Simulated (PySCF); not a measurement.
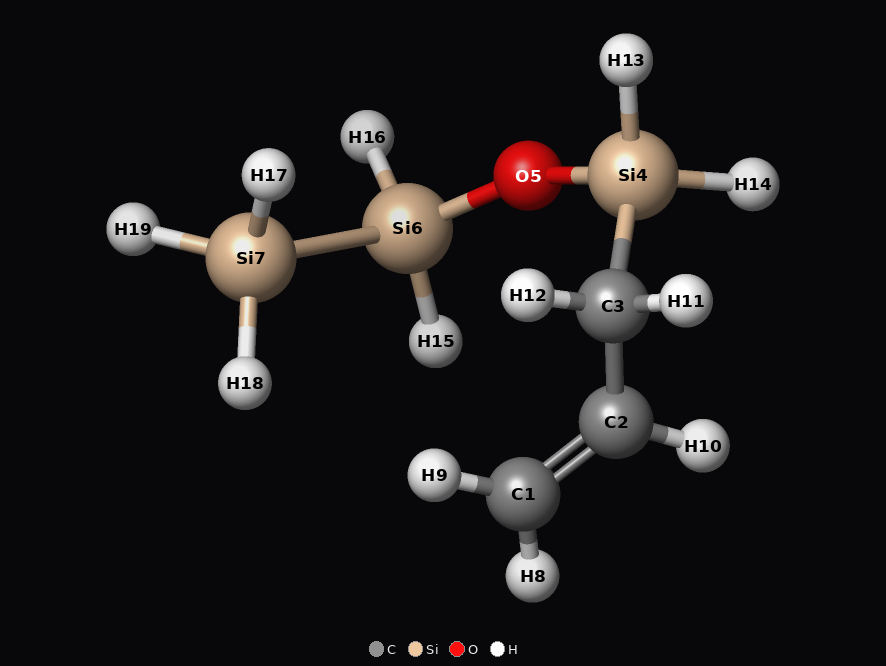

The computed structure is the end point of a PBE0-D3(BJ)/def2-SVP optimisation. No frequency run is at hand to confirm it as a minimum. Method: B3LYP/pcJ-1 indirect spin-spin coupling, non-relativistic, gas phase (PySCF 2.14.0). Isotopes: 13C, 1H, 17O, 29Si.

Give the spin–spin coupling constants of these pairs, with the number of bonds between them: Si4/O5, Si4/H14, O5/Si6, Si6/H16, Si7/H18, Si7/H19, Si6/H17, Si6/H18, Si7/H15, Si4/H16, Si4/H10.

```
    pair  bonds apart  J (Hz)
 Si4, O5            1   −18.8
Si4, H14            1  −239.1
 O5, Si6            1   −23.1
Si6, H16            1  −233.5
Si7, H18            1  −206.1
Si7, H19            1  −202.6
Si6, H17            2    −3.3
Si6, H18            2    −8.5
Si7, H15            2   −20.3
Si4, H16            3    −3.7
Si4, H10            3    −3.4
```

The B3LYP/pcJ-1 indirect spin-spin coupling run behind this (19 atoms in its input) took 3.5 min (wall time) on one thread of Arm Neoverse V2, with a peak memory of 1.6 GiB. The host was shared with other jobs, which can slow a run.
